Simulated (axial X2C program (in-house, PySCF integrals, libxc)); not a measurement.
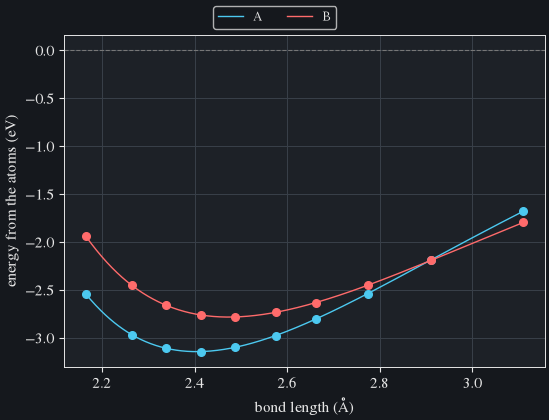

Energy from the atoms of AtCl without and with spin-orbit coupling, each for the lowest determinant of its search; each curve counts from its own atoms. Two-component run: Diatomic molecule, all-electron two-component X2C with atomic mean field, collinear spin, one determinant with the occupation by ω held, energies from the lowest atomic determinants, closed shells restricted. Computed with an in-house axial X2C program; basis dyall-cv3z and dyall-av3z; with the Gaunt term; method LDA; Ω = 0. The other run uses one-electron spin-free X2C with complex orbitals, without the two-electron relativistic terms, so the difference isn't spin-orbit coupling alone; closed shells. Splines pass through the computed points, which are marked.

Question: The curves are spin-free and two-component. Which is which?

Answer: A: spin-free (−2.54 eV at 2.16 Å); B: two-component (−1.94 eV at 2.16 Å).

Caveats, for all or some of the runs: functional without a current term on a determinant with orbital currents, of the molecule or an atom.

Of two timed runs behind this (inputs of 2 atoms), the shorter took 2.6 s of wall time and the longer 2.9 s, on one thread of Intel Xeon Platinum 8488C (Sapphire Rapids). The hosts were shared, so the times are rough.
